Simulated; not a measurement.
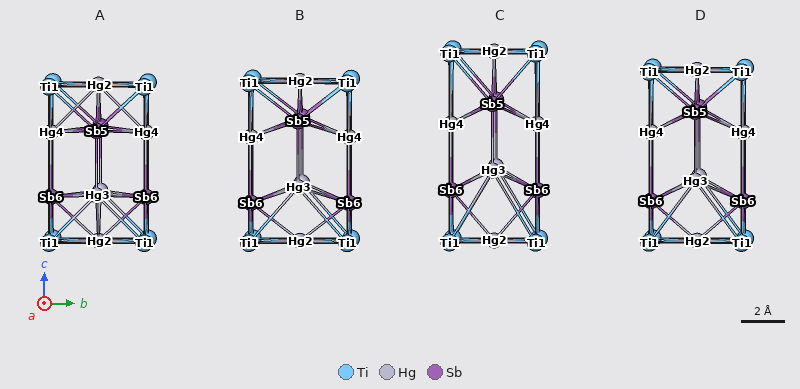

4 geometries from one relaxation of crystalline TiHg₃Sb₂ (a generated structure, set up in P-4m2) (coarse preliminary run), in shuffled order. A ball-and-stick model of the cell of the calculation, seen from a free direction.

The calculation used DFT PBE, scalar-relativistic, plane waves, PAW. (plane-wave cutoff 420 eV; k-point mesh 4 × 4 × 2; occupations gaussian; smearing width 0.1 eV; no spin polarisation; cell and atoms relaxed; force threshold 0.04 eV/Å; at most 70 steps)

> Order the frames from highest to lowest energy.

C, D, B, A. They are steps 0, 2, 5, 12, at +153 meV per atom, +44.6 meV per atom, +22.4 meV per atom relative to the last. The largest moves relative to the cell, 0.56 Å, are those of Hg3 and Hg4. Hg4 goes along +c. By element the largest moves are Hg 0.56 Å, Sb 0.11 Å. Ti stays in place. The volume changes by +0.6 %, with a = b 4.039 → 4.456 Å (+10.3 %), c 8.853 → 7.315 Å (−17.4 %). Among the contacts that change: Ti1–Hg3 3.939 → 3.157 Å, Hg2–Hg3 3.939 → 3.157 Å, Ti1–Hg2 2.856 → 3.151 Å, Hg3–Sb6 3.035 → 3.156 Å. Among the angles between lasting bonds that change: Sb6–Hg3–Sb6 140.4° → 173.5°, Sb5–Hg3–Sb6 109.8° → 93.2°, Sb6–Hg3–Sb6 83.4° → 89.8°. The space group stays P-4m2 (No. 115). After 10 accepted moves (12 points after the start) the energy has fallen by 153 meV per atom. The largest force component goes from 0.65 to 0.0049 eV/Å. The pressure goes from 2.41 to 0.12 GPa. The line search rejected the trial step at point 10 of the run. The SCF was repeated once at an unchanged geometry on a basis and grid sized afresh for the cell, which shifted the energy by 1.6 meV per atom at most. Cost: 3.9 min on 1 thread of Arm Neoverse N1 (shared host), peak memory 0.47 GiB.

Limits of the set-up: the k-point mesh is coarse for a cell with partly filled bands.
